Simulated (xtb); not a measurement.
# Frequency calculation, with input and output: C2H6Cl2Zn2 (part 2 of 2)

C2H6Cl2Zn2; GFN1-xTB (xtb 6.7.1). The geometry was optimised with GFN1-xTB.

Geometry of the input (Å):
```
Zn -1.5369  -0.7179  0.1841
C  -3.3199  -1.5431  0.4139
Cl 0.6987  -1.2913  0.8058
Zn 1.5382  0.7135  -0.1894
C  3.3194  1.5449  -0.4117
Cl -0.6969  1.2853  -0.8139
H  -4.0492  -1.0949  -0.2595
H  -3.2823  -2.6134  0.2131
H  -3.6762  -1.4076  1.4354
H  3.2690  2.6212  -0.2498
H  3.6984  1.3763  -1.4200
H  4.0377  1.1270  0.2922
```

Output, continued:
```
 ---------------------------------------------------------------------------
     1  30 zn   1.967 --     2 c    0.917     3 cl   0.456     6 cl   0.456
     2   6 c    3.963 --     7 h    0.964     8 h    0.961     9 h    0.958
                             1 zn   0.917
     3  17 cl   1.127 --     1 zn   0.456     4 zn   0.456
     4  30 zn   1.967 --     5 c    0.917     6 cl   0.456     3 cl   0.456
     5   6 c    3.963 --    12 h    0.964    10 h    0.961    11 h    0.957
                             4 zn   0.917
     6  17 cl   1.127 --     4 zn   0.456     1 zn   0.456
     7   1 h    1.001 --     2 c    0.964
     8   1 h    1.001 --     2 c    0.961
     9   1 h    1.001 --     2 c    0.958
    10   1 h    1.001 --     5 c    0.961
    11   1 h    1.001 --     5 c    0.957
    12   1 h    1.001 --     5 c    0.964
 ---------------------------------------------------------------------------

Topologies differ in total number of bonds
Writing topology from bond orders to xtbtopo.mol

 dipole moment from electron density (au)
     X       Y       Z
   0.0003  -0.0004   0.0008  total (Debye):    0.002

           -------------------------------------------------
          |               Frequency Printout                |
           -------------------------------------------------
Molecule has the following symmetry elements: (i)
It seems to be the Ci point group
 projected vibrational frequencies (cm⁻¹)
eigval :       -0.00    -0.00    -0.00     0.00     0.00     0.00
eigval :       -2.94     7.44    28.02    50.92    50.97    53.20
eigval :       73.48    88.59   128.15   171.89   191.58   206.22
eigval :      474.42   476.44   615.85   615.99   636.50   636.76
eigval :     1228.09  1228.15  1454.78  1454.80  1455.49  1455.50
eigval :     3008.53  3008.63  3050.68  3050.87  3060.42  3060.46
 reduced masses (amu)
   1: 39.43   2: 40.63   3: 43.02   4: 44.01   5: 39.10   6: 46.54   7:  2.09   8:  1.15
   9: 15.33  10: 14.08  11: 37.51  12: 33.64  13: 44.36  14: 51.51  15: 39.69  16: 45.98
  17: 41.20  18: 38.33  19: 20.36  20: 20.73  21:  3.47  22:  3.50  23:  3.19  24:  3.18
  25:  3.01  26:  3.02  27:  1.65  28:  1.65  29:  1.64  30:  1.64  31:  1.28  32:  1.28
  33:  1.99  34:  1.99  35:  2.00  36:  2.00
 IR intensities (km·mol⁻¹)
   1:  0.00   2:  0.00   3:  0.00   4:  0.00   5:  0.00   6:  0.00   7:  0.00   8:  0.01
   9:  0.24  10:  1.75  11:  0.00  12:  0.00  13: 18.62  14:  0.00  15:  0.00  16:128.68
  17:151.07  18:  0.00  19:124.47  20:  0.00  21: 10.12  22:222.42  23:  0.51  24:234.05
  25:  0.00  26:  0.07  27:  3.65  28:  6.06  29:  1.32  30: 10.03  31: 29.54  32:  8.86
  33: 13.37  34: 21.99  35: 12.18  36: 19.32
 Raman intensities (Ä⁴*amu⁻¹)
   1:  0.00   2:  0.00   3:  0.00   4:  0.00   5:  0.00   6:  0.00   7:  0.00   8:  0.00
   9:  0.00  10:  0.00  11:  0.00  12:  0.00  13:  0.00  14:  0.00  15:  0.00  16:  0.00
  17:  0.00  18:  0.00  19:  0.00  20:  0.00  21:  0.00  22:  0.00  23:  0.00  24:  0.00
  25:  0.00  26:  0.00  27:  0.00  28:  0.00  29:  0.00  30:  0.00  31:  0.00  32:  0.00
  33:  0.00  34:  0.00  35:  0.00  36:  0.00
 output can be read by thermo (or use thermo option).
 writing <g98.out> molden fake output.
 recommended (thermochemical) frequency scaling factor: 1.0
           -------------------------------------------------
          |             Thermodynamic Functions             |
           -------------------------------------------------

ci  symmetry found (for desy threshold:  0.30E+00) used in thermo
 inverting freq            1   2.9364680206823244

          ...................................................
          :                      SETUP                      :
          :.................................................:
          :  # frequencies                          30      :
          :  # imaginary freq.                       0      :
          :  linear?                             false      :
          :  only rotor calc.                    false      :
          :  symmetry                               ci      :
          :  rotational number                       1      :
          :  scaling factor                  1.0000000      :
          :  rotor cutoff                   50.0000000 cm⁻¹ :
          :  imag. cutoff                  -20.0000000 cm⁻¹ :
          :.................................................:

    mode    ω/cm⁻¹     T·S(HO)/kcal·mol⁻¹    T·S(FR)/kcal·mol⁻¹   T·S(vib)
   ------------------------------------------------------------------------
       1      2.94    -3.11446 (  0.00%)    -1.89383 (100.00%)    -1.89385
       2      7.44    -2.56364 (  0.05%)    -1.61993 ( 99.95%)    -1.62039
       3     28.02    -1.77833 (  8.98%)    -1.22779 ( 91.02%)    -1.27725
       4     50.92    -1.42550 ( 51.83%)    -1.05098 ( 48.17%)    -1.24510
       5     50.97    -1.42494 ( 51.93%)    -1.05070 ( 48.07%)    -1.24503
       6     53.20    -1.39972 ( 56.18%)    -1.03802 ( 43.82%)    -1.24121
       7     73.48    -1.20990 ( 82.34%)    -0.94242 ( 17.66%)    -1.16267
       8     88.59    -1.10046 ( 90.79%)    -0.88702 (  9.21%)    -1.08079
       9    128.15    -0.88656 ( 97.74%)    -0.77767 (  2.26%)    -0.88410
      10    171.89    -0.71996 ( 99.29%)    -0.69070 (  0.71%)    -0.71975
      11    191.58    -0.65965 ( 99.54%)    -0.65858 (  0.46%)    -0.65965
      12    206.22    -0.61923 ( 99.66%)    -0.63677 (  0.34%)    -0.61929
   ------------------------------------------------------------------------

   temp. (K)  partition function   enthalpy   heat capacity  entropy
                                   cal/mol     cal/K/mol   cal/K/mol   J/K/mol
 298.15  VIB  0.220E+09             6476.905     25.980     48.984
         ROT  0.989E+06              888.752      2.981     30.413
         INT  0.217E+15             7365.658     28.961     79.398
         TR   0.341E+28             1481.254      4.968     42.204
         TOT                        8846.9117    33.9288   121.6016   508.7810

       T/K    H(0)-H(T)+PV         H(T)/Eh          T*S/Eh         G(T)/Eh
   ------------------------------------------------------------------------
    298.15    0.140985E-01    0.847803E-01    0.577768E-01    0.270035E-01
   ------------------------------------------------------------------------

         :::::::::::::::::::::::::::::::::::::::::::::::::::::
         ::                  THERMODYNAMIC                  ::
         :::::::::::::::::::::::::::::::::::::::::::::::::::::
         :: total free energy         -17.609247299725 Eh   ::
         ::.................................................::
         :: total energy              -17.636250772382 Eh   ::
         :: zero point energy           0.070681854231 Eh   ::
         :: G(RRHO) w/o ZPVE           -0.043678381574 Eh   ::
         :: G(RRHO) contrib.            0.027003472657 Eh   ::
         :::::::::::::::::::::::::::::::::::::::::::::::::::::

           -------------------------------------------------
          | TOTAL ENERGY              -17.636250772382 Eh   |
          | TOTAL ENTHALPY            -17.551470466979 Eh   |
          | TOTAL FREE ENERGY         -17.609247299725 Eh   |
          | GRADIENT NORM               0.000035651546 Eh/α |
          | HOMO-LUMO GAP               4.931056105796 eV   |
           -------------------------------------------------

------------------------------------------------------------------------
------------------------------------------------------------------------
 total:
 *  cpu-time:     0 d,  0 h,  0 min,  2.021 sec
 * ratio c/w:     0.991 speedup
 SCF:
 *  cpu-time:     0 d,  0 h,  0 min,  0.033 sec
 * ratio c/w:     0.979 speedup
 analytical hessian:
 *  cpu-time:     0 d,  0 h,  0 min,  1.968 sec
 * ratio c/w:     0.991 speedup
```

File vibspectrum:
```
$vibrational spectrum
#  mode     symmetry     wave number   IR intensity    selection rules
#                         cm**(-1)      (km*mol⁻¹)        IR
     1                      -0.00         0.00000          -
     2                      -0.00         0.00000          -
     3                      -0.00         0.00000          -
     4                       0.00         0.00000          -
     5                       0.00         0.00000          -
     6                       0.00         0.00000          -
     7        a             -2.94         0.00085         NO
     8        a              7.44         0.00684         NO
     9        a             28.02         0.23511         YES
    10        a             50.92         1.75444         YES
    11        a             50.97         0.00478         NO
    12        a             53.20         0.00001         NO
    13        a             73.48        18.61908         YES
    14        a             88.59         0.00025         NO
    15        a            128.15         0.00002         NO
    16        a            171.89       128.67547         YES
    17        a            191.58       151.07475         YES
    18        a            206.22         0.00017         NO
    19        a            474.42       124.47020         YES
    20        a            476.44         0.00053         NO
    21        a            615.85        10.11744         YES
    22        a            615.99       222.41897         YES
    23        a            636.50         0.51041         YES
    24        a            636.76       234.05200         YES
    25        a           1228.09         0.00123         NO
    26        a           1228.15         0.06666         YES
    27        a           1454.78         3.65180         YES
    28        a           1454.80         6.06125         YES
    29        a           1455.49         1.32286         YES
    30        a           1455.50        10.03291         YES
    31        a           3008.53        29.53811         YES
    32        a           3008.63         8.86262         YES
    33        a           3050.68        13.37072         YES
    34        a           3050.87        21.98969         YES
    35        a           3060.42        12.18375         YES
    36        a           3060.46        19.32281         YES
$end
```

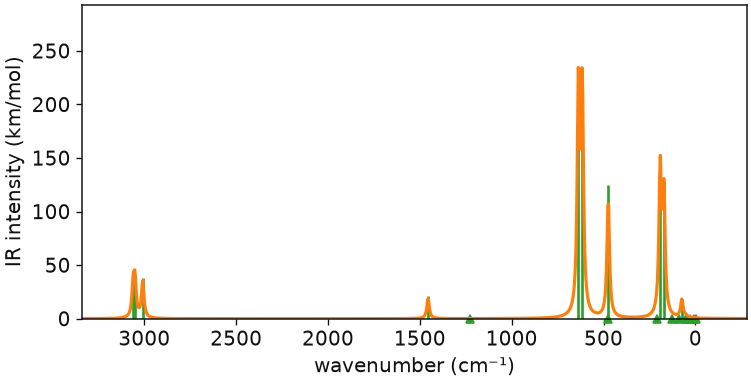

Figure 1. Harmonic infrared spectrum, unscaled: sticks (degenerate modes added up, dark ones marked on the axis) with a Lorentzian envelope of 16 cm⁻¹ full width, scaled to the tallest stick. 30 modes from 3i to 3060 cm⁻¹, none imaginary beyond the noise of the force constants (under 8i cm⁻¹). The strongest line is at 637 cm⁻¹ (235 km/mol).

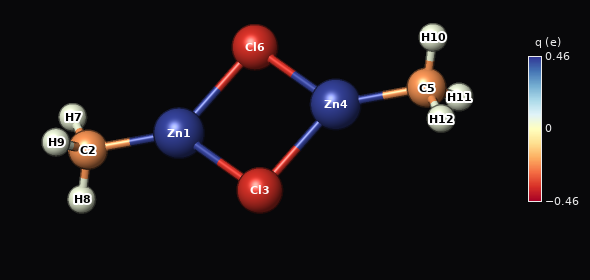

Figure 2. Mulliken charges, as the colour of each atom (ball-and-stick view, seen at a tilt; atoms are numbered from 1 in the order of the input). By element: Zn +0.44, C −0.22, Cl −0.37 and H +0.05 e.

Key numbers:

| quantity | value |
| --- | --- |
| outcome | converged |
| electrons treated | 32 |
| total energy | −17.636251 hartree |
| dispersion energy | −0.004878 hartree |
| basis functions | 48 |
| HOMO | −11.51 eV |
| LUMO | −6.58 eV |
| zero-point energy | 0.070682 hartree |
| dipole moment | 0.00 D |
| wavenumbers, lowest and highest | 3i and 3060 cm⁻¹ |
| wall time | 2.1 s |
| peak memory | 0.073 GiB |

Hardware: one thread of Intel Xeon at 2.5 GHz (Skylake/Cascade Lake). The host was shared with other jobs.
